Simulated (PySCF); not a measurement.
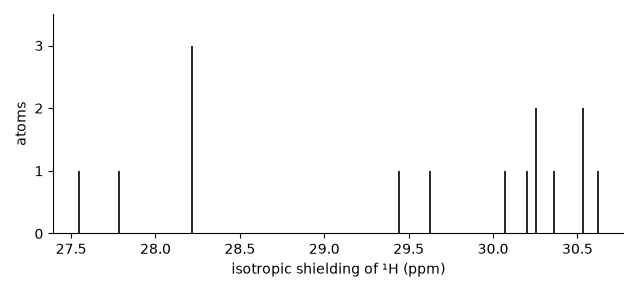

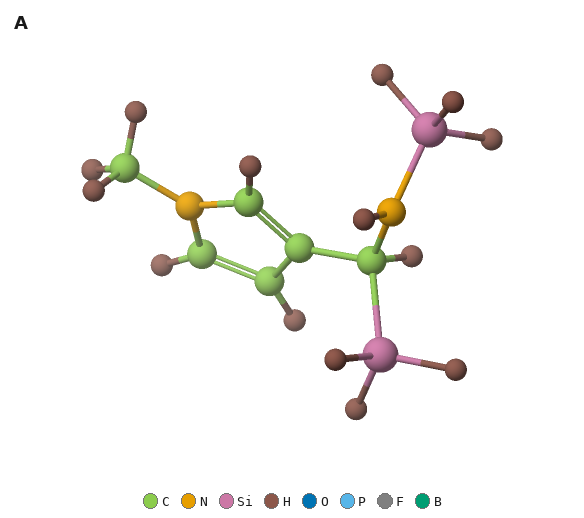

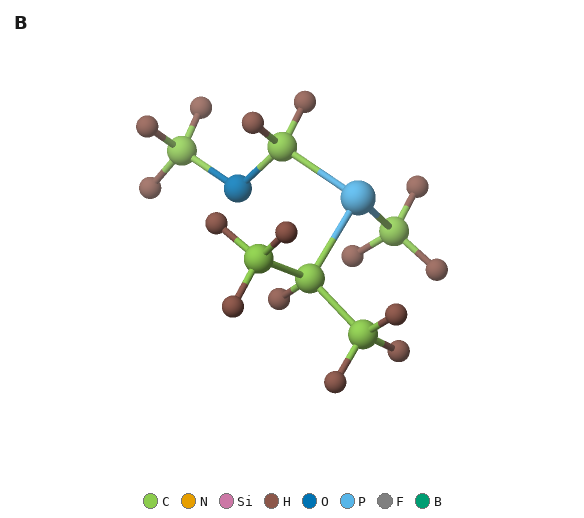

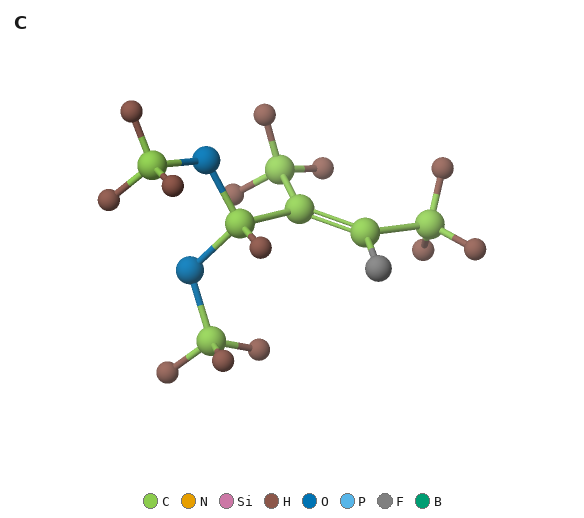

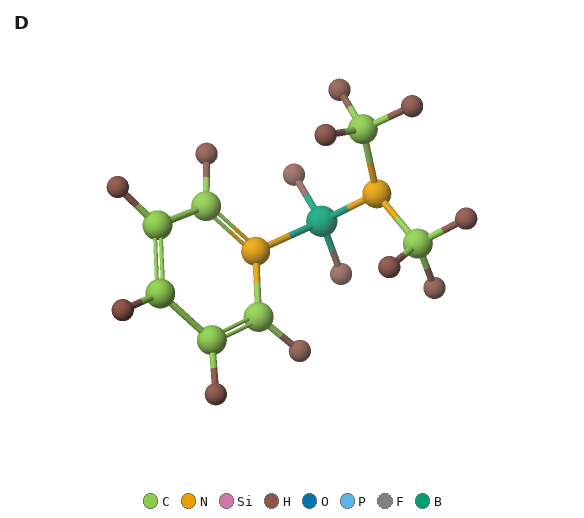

The sticks are computed shieldings of one of the molecules, for one fixed geometry (PBE0-D3(BJ)/def2-SVP) with near-equal lines merged to their mean. Low shielding means a high chemical shift. Method: GIAO PBE0/pcSseg-1 NMR shielding, non-relativistic, gas phase (PySCF 2.14.0).

Question: Match the spectrum to a structure.

Answer: B, `COCP(C)C(C)C`. Its 15 H atoms give lines at 27.55, 27.78, 28.22 (3 atoms), 29.44, 29.63, 30.07, 30.20, 30.26 (2 atoms), 30.36, 30.53 (2 atoms), 30.62 ppm.

Timing: 4 timed runs behind this (PBE0/pcSseg-1 NMR shielding; inputs of 23 to 24 atoms) needed 47 to 89 s of wall time each, on one thread of Arm Neoverse V1. The hosts were shared, so the times are rough.
